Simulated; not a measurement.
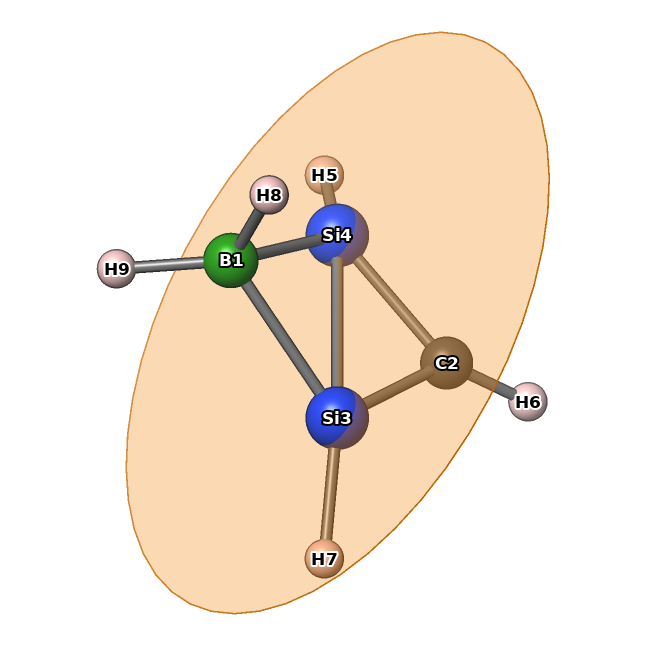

A disc through the centre of mass is drawn in. Atoms fade into the background with distance from the viewer. The geometry was computed by an optimisation with PBE-D4/def2-SVP. No frequency run is at hand to confirm it as a minimum.

Is the plane of the disc a mirror plane of the structure?

No. The point group is Cs, with 1 mirror plane, and this plane isn't one of its mirror planes.

Run time: the calculation behind this (9 atoms in its input) took 35 s of wall time on 2 threads of AMD EPYC 7571. The host was shared with other jobs. The program was a development build.
